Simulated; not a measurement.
## Geometry relaxation, with input and output: SiHF2

The run: geometry relaxation of SiHF2, multiplicity 2. Method and program: PBE0/def2-SVP, UKS.

Figures and captions count atoms from 1; the log counts them from 0 in places.

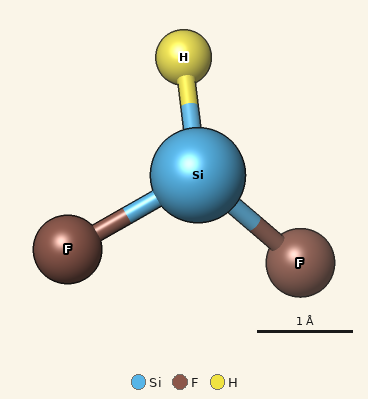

Fig. 1: The input geometry (ball-and-stick view, seen at an oblique angle).

Input file:
```yaml
crystal:
  periodic: [false, false, false]
  atoms:
    - symbol: Si
      position_ang: [-0.183000, 0.459200, -0.201300]
    - symbol: F
      position_ang: [-1.479900, 0.138200, -1.044000]
    - symbol: F
      position_ang: [0.904100, 1.043400, -1.187100]
    - symbol: H
      position_ang: [-0.502800, 1.463000, 0.821300]
basis:
  gaussian:
    orbitals: def2-SVP
magnetization:
  spin_polarized: true
  initial_magnetization: 1
hamiltonian:
  xc: pbe0
relax: {}
```

Launched with:
```bash
dft run run.yaml --threads 1 --pin off --max-ram 3480MiB --events-out events.jsonl --progress --plain --runs-dir runs
```

What the program printed:
```
The last accepted step is kept in runs//last_step.txt (removed where the run ends without a failure and the disk answers)
Functional definition: PBE0
  name "PBE0"
  parameter a = 0.25
  parameter kappa = 0.804
  parameter beta = 0.06672455060314922
  exchange = (1 - a)*pbe_x(kappa = kappa, mu = beta*pi^2/3) + a*exact_x
  correlation = pbe_c(beta = beta)
500 factors; integrals over basis functions are off by at most 3.1e-4 eV
mean field evaluation 1: about -13311.4296 eV, gradient 2.7e1 eV
mean field evaluation 2: about -13308.7768 eV, gradient 4.0e1 eV
mean field evaluation 4: about -13313.6266 eV, gradient 2.2e-1 eV
mean field evaluation 8: about -13313.6277 eV, gradient 4.3e-3 eV
mean field -13313.62773325 eV, -489.2667948959 hartree, gradient 2.5e-5 eV, S^2 0.751508; 0 other end points of the search recorded, 0 dependent functions left out
the calculation of the forces begins
reference -13313.62775354 eV, -489.2667956417 hartree; 17, 16 occupied and 34, 35 virtual orbitals, 500 factors
relax step   1: F+E_penalty+E_count = -13313.62773325 eV  Δ(F+E_penalty+E_count) = +0.000e0 eV  max|allowed force component| = 1.417e0 eV/Å  Δτ_max = 0.0000 Å  (23 SCF iters, accepted)
these checks for a lower state are left out or cut short: starts, cluster_reference, orbital_swaps, neighbouring_geometries, increment
500 factors; integrals over basis functions are off by at most 3.0e-4 eV
mean field evaluation 16: about -13313.6746 eV, gradient 1.7e-2 eV
mean field -13313.67888573 eV, -489.2686747150 hartree, gradient 6.9e-5 eV, S^2 0.751722; 0 other end points of the search recorded, 0 dependent functions left out
the calculation of the forces begins
reference -13313.67890574 eV, -489.2686754504 hartree; 17, 16 occupied and 34, 35 virtual orbitals, 500 factors
relax step   2: F+E_penalty+E_count = -13313.67888573 eV  Δ(F+E_penalty+E_count) = -5.115e-2 eV  max|allowed force component| = 8.510e-1 eV/Å  Δτ_max = 0.0286 Å  (25 SCF iters, accepted)
these checks for a lower state are left out or cut short: starts, cluster_reference, orbital_swaps, neighbouring_geometries, increment
500 factors; integrals over basis functions are off by at most 3.1e-4 eV
mean field -13313.69767085 eV, -489.2693650553 hartree, gradient 7.1e-5 eV, S^2 0.751801; 0 other end points of the search recorded, 0 dependent functions left out
the calculation of the forces begins
reference -13313.69769076 eV, -489.2693657870 hartree; 17, 16 occupied and 34, 35 virtual orbitals, 500 factors
relax step   3: F+E_penalty+E_count = -13313.69767085 eV  Δ(F+E_penalty+E_count) = -1.879e-2 eV  max|allowed force component| = 9.699e-2 eV/Å  Δτ_max = 0.0192 Å  (24 SCF iters, accepted)
these checks for a lower state are left out or cut short: starts, cluster_reference, orbital_swaps, neighbouring_geometries, increment
500 factors; integrals over basis functions are off by at most 3.1e-4 eV
mean field -13313.69788850 eV, -489.2693730537 hartree, gradient 2.7e-5 eV, S^2 0.751818; 0 other end points of the search recorded, 0 dependent functions left out
the calculation of the forces begins
reference -13313.69790835 eV, -489.2693737834 hartree; 17, 16 occupied and 34, 35 virtual orbitals, 500 factors
relax step   4: F+E_penalty+E_count = -13313.69788850 eV  Δ(F+E_penalty+E_count) = -2.176e-4 eV  max|allowed force component| = 2.148e-2 eV/Å  Δτ_max = 0.0052 Å  (22 SCF iters, accepted)
these checks for a lower state are left out or cut short: starts, cluster_reference, orbital_swaps, neighbouring_geometries, increment
500 factors; integrals over basis functions are off by at most 3.1e-4 eV
mean field evaluation 32: about -13313.6979 eV, gradient 9.9e-2 eV
mean field -13313.69793722 eV, -489.2693748441 hartree, gradient 7.8e-5 eV, S^2 0.751812; 0 other end points of the search recorded, 0 dependent functions left out
the calculation of the forces begins
reference -13313.69795709 eV, -489.2693755744 hartree; 17, 16 occupied and 34, 35 virtual orbitals, 500 factors
relax step   5: F+E_penalty+E_count = -13313.69793722 eV  Δ(F+E_penalty+E_count) = -4.872e-5 eV  max|allowed force component| = 3.778e-3 eV/Å  Δτ_max = 0.0017 Å  (20 SCF iters, accepted)
```

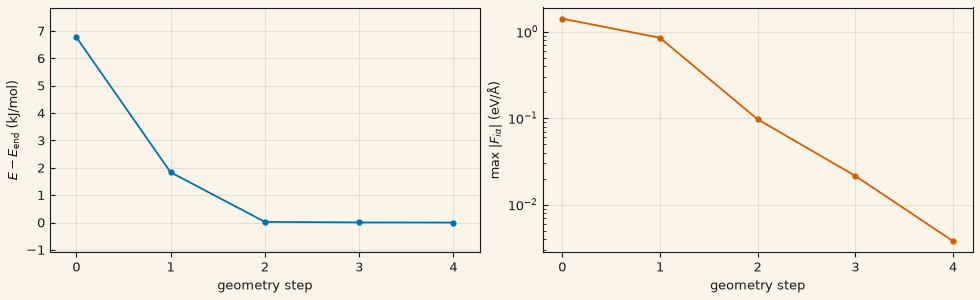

Fig. 2: Progress of the relaxation, step by step (the first geometry is step 0 here and step 1 in the log).

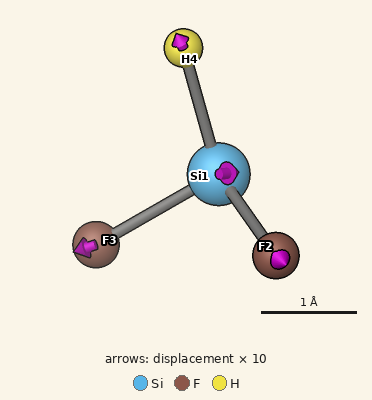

Fig. 3: The starting structure with the displacements as pink arrows, magnified 10 times (ball-and-stick view, seen at a tilt). The two geometries are laid on each other by the best rigid fit. Si1 moves most after the best rigid fit: 0.033 Å. By element the largest moves are Si 0.033 Å, F 0.028 Å, H 0.021 Å. Among the contacts that change: Si1–F2 1.580 → 1.618 Å, Si1–H4 1.468 → 1.501 Å. After 4 geometry steps the energy has fallen by 6.77 kJ/mol. The largest force component goes from 1.4 to 0.0038 eV/Å. (Atoms are counted from 1 in the order of the input.)

```
500 factors; integrals over basis functions are off by at most 3.1e-4 eV
mean field -13313.69793722 eV, -489.2693748441 hartree, gradient 7.8e-5 eV, S^2 0.751812; 1 other end points of the search recorded, 0 dependent functions left out
the calculation of the forces begins
reference -13313.69795709 eV, -489.2693755744 hartree; 17, 16 occupied and 34, 35 virtual orbitals, 500 factors
Total energy: -13313.69795709 eV, -489.2693755744 hartree
Atom 0 at    -0.171686     0.431476    -0.187613 Å, force    -0.000324     0.001229     0.002384 eV/Å
Atom 1 at    -1.505488     0.135224    -1.054930 Å, force     0.003778     0.001091    -0.001677 eV/Å
Atom 2 at     0.923944     1.057687    -1.200771 Å, force    -0.003704    -0.001749    -0.001227 eV/Å
Atom 3 at    -0.508370     1.479413     0.832214 Å, force     0.000249    -0.000571     0.000520 eV/Å
Dipole moment:     0.041215    -0.057224     0.324618 e Å
```

Trajectory as extended XYZ (Å, eV, eV/Å), 5 frames, from step=1 to step=5:
```
4
Properties=species:S:1:pos:R:3:forces:R:3 step=1 energy=-13313.62773
Si   -0.1830    0.4592   -0.2013    0.4256  -0.9046   1.4167
F    -1.4799    0.1382   -1.0440   -1.2469  -0.2083  -0.8004
F     0.9041    1.0434   -1.1871    0.9821   0.6386  -0.9361
H    -0.5028    1.4630    0.8213   -0.1608   0.4743   0.3198
4
Properties=species:S:1:pos:R:3:forces:R:3 step=2 energy=-13313.67889
Si   -0.1728    0.4332   -0.1955    0.1456  -0.2533   0.8510
F    -1.4923    0.1424   -1.0451   -0.6742  -0.1624  -0.4552
F     0.9104    1.0547   -1.1894    0.5617   0.3072  -0.5304
H    -0.5069    1.4735    0.8189   -0.0331   0.1085   0.1347
4
Properties=species:S:1:pos:R:3:forces:R:3 step=3 energy=-13313.69767
Si   -0.1730    0.4344   -0.1904    0.0192  -0.0358   0.0970
F    -1.5060    0.1333   -1.0548   -0.0263   0.0145  -0.0308
F     0.9257    1.0566   -1.2008    0.0068   0.0271  -0.0329
H    -0.5083    1.4795    0.8349    0.0002  -0.0059  -0.0333
4
Properties=species:S:1:pos:R:3:forces:R:3 step=4 energy=-13313.69789
Si   -0.1712    0.4301   -0.1881   -0.0077   0.0215   0.0075
F    -1.5065    0.1357   -1.0538    0.0096  -0.0037  -0.0069
F     0.9245    1.0587   -1.1998   -0.0054  -0.0094  -0.0060
H    -0.5084    1.4793    0.8306    0.0035  -0.0084   0.0055
4
Properties=species:S:1:pos:R:3:forces:R:3 step=5 energy=-13313.69794
Si   -0.1717    0.4315   -0.1876   -0.0003   0.0012   0.0024
F    -1.5055    0.1352   -1.0549    0.0038   0.0011  -0.0017
F     0.9239    1.0577   -1.2008   -0.0037  -0.0017  -0.0012
H    -0.5084    1.4794    0.8322    0.0002  -0.0006   0.0005
```

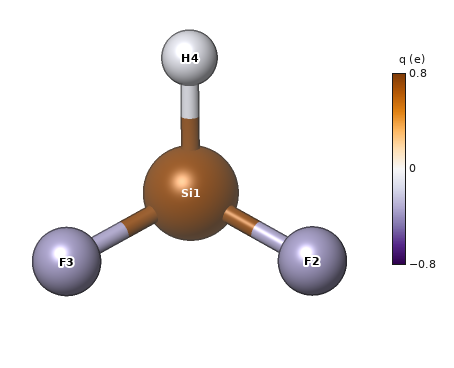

Fig. 4: Mulliken charges, as the colour of each atom (ball-and-stick view, seen on its broad side; atoms are numbered from 1 in the order of the input). By element: Si +0.76, F −0.34 and H −0.08 e.

Summary:

- outcome: converged
- total energy: −489.269376 hartree
- basis functions: 51
- largest force: 0.004 eV/Å
- ⟨S²⟩: 0.752
- SCF solution under orbital rotations: stable
- dipole moment: 1.60 D
- hardware: 1 thread of Arm Neoverse V2, 24 GiB of memory available, shared host
- wall time: 7.5 s
- peak memory: 0.12 GiB
